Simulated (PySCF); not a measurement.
Run report: WO2F2 (charge +1), single-point calculation

- system: WO2F2 (W(O)2(F)2), charge +1
- method: RKS r2SCAN, W def2-SVP with ECP60, O def2-SVP, F def2-SVP; non-relativistic Hamiltonian with a scalar-relativistic core potential; density fitting (PySCF 2.14.0)

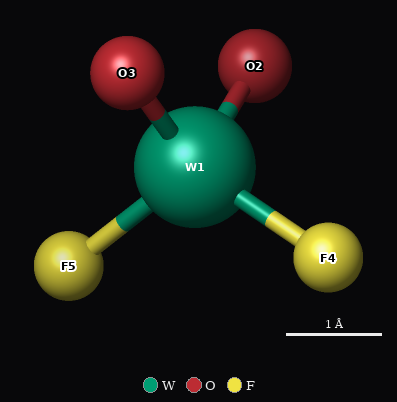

**Figure 1.** The structure (ball-and-stick view, seen at a tilt; atoms are numbered from 1 in the order of the input). Sticks mark near contacts. Bond lengths as drawn: F–W 1.86 Å and O–W 1.70 Å.

Input file
```python
mol = gto.M(atom='''
W     -0.00000     0.00000    -0.02494
O      0.96115     0.96115     1.00331
O     -0.96115    -0.96115     1.00331
F      1.11177    -1.11177    -1.02153
F     -1.11177     1.11177    -1.02153''',
    basis={'W': 'def2-SVP', 'O': 'def2-SVP', 'F': 'def2-SVP'},
    ecp={'W': 'def2-SVP'},
    charge=1, spin=0)
mf = dft.RKS(mol, xc='R2SCAN')
mf.grids.atom_grid = (50, 194)  # f atoms: at least (60, 302), unpruned
mf = mf.density_fit()  # W def2-universal-JKFIT, O def2-universal-JKFIT, F def2-universal-JKFIT
mf.conv_tol = 1e-08; mf.max_cycle = 60
mf.kernel(dm0)
```

The script is an equivalent of the set-up of the self-consistent field. The run itself was carried out by a driver, which started from the orbitals of the step before it where there was one and computed the further properties.

Machine: 2 threads of Arm Neoverse V2, 24 GiB of memory available, shared host.

Launch command:
```bash
OMP_NUM_THREADS=2 python <driver script>
```

Log
```
RuntimeError: Electron number 47 and spin 0 are not consistent
Note mol.spin = 2S = Nalpha - Nbeta, not 2S+1
```

What the run reported

| quantity | value |
| --- | --- |
| outcome | refused by the program |

Some settings of this run were drawn to be unusual or wrong. The program refused the input: “Electron number 47 and spin 0 are not consistent Note mol.spin = 2S = Nalpha - Nbeta, not 2S+1”
